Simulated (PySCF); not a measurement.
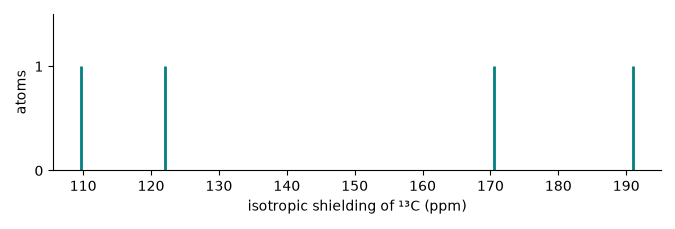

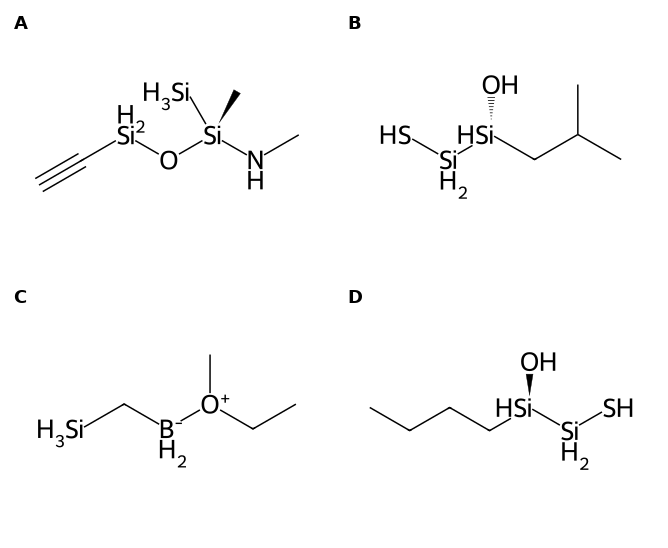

The sticks are computed shieldings of one of the molecules, for one fixed geometry (GFN2-xTB) with near-equal lines merged to their mean. Low shielding means a high chemical shift. Method: GIAO PBE0/pcSseg-1 NMR shielding, non-relativistic, gas phase (PySCF 2.14.0).

### Which molecule gives this pattern?

C, `CC[O+](C)[BH2-]C[SiH3]`. Its 4 C atoms give lines at 109.7, 122.0, 170.5, 191.0 ppm.

The geometry is semi-empirical. Around B, Si such bond lengths and angles can be off by a tenth of an ångström or more and by several degrees, and values that hang on the shape move with them.

Timing: 4 timed runs behind this (PBE0/pcSseg-1 NMR shielding; inputs of 22 atoms) needed 70 s to 1.9 min of wall time each, on one thread of Arm Neoverse N1. The hosts were shared, so the times are rough.
